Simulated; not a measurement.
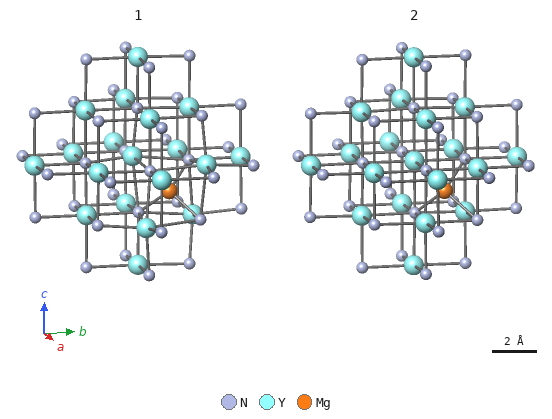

Two geometries of a defect cell of composition N32Y32Mg, drawn at one scale. One is the start of a relaxation, the other its converged end. Style: ball-and-stick. Shown: the atoms within 5.8 Å of the atom that moves most (axes of the cell of the calculation (origin shifted)), slightly off an axis.

All numbers below come from DFT, PBEsol, PAW, plane waves. Settings: plane-wave cutoff 420 eV; k-point mesh 1 × 1 × 1; mesh shifted by (0.25, 0.25, 0.25); collinear spin; atoms relaxed in a fixed cell; force threshold 0.03 eV/Å; at most 80 steps.

Which geometry has the lower energy?

Structure 1 is the relaxed one. The atom that moves furthest is a Y atom (0.37 Å along [−1 −1 1]). Largest moves by element: Y 0.37 Å, N 0.10 Å, Mg 0.06 Å. The lattice vectors keep their values. Some distances before and after: Y–Y 3.425 → 4.019 Å, Y–Y 3.453 → 4.026 Å, Y–Y 3.435 → 4.006 Å, Y–Y 3.478 → 4.017 Å. Among the angles between lasting bonds that change: N–Y–N 179.8° → 165.1°, N–Y–N 179.2° → 165.1°, N–Y–N 179.7° → 166.5°. The energy falls by 5.798 eV per cell of the calculation in 5 geometry steps. The largest force component goes from 5.9 to 0.018 eV/Å. The program noted that the starting moments weren't kept.

Time and hardware: the PBEsol relaxation behind this (65 atoms in its input) needed 9 s of wall time on one NVIDIA GB200 GPU, with 8 threads of Arm Neoverse V2. Command: `dft run in.yaml --threads 8 --pin off --max-ram 118750MiB --runs-dir r --events-out ev --progress --plain --backend cuda --devices 0, --max-vram 170GiB`. The host was shared with other jobs. The program was a development build.
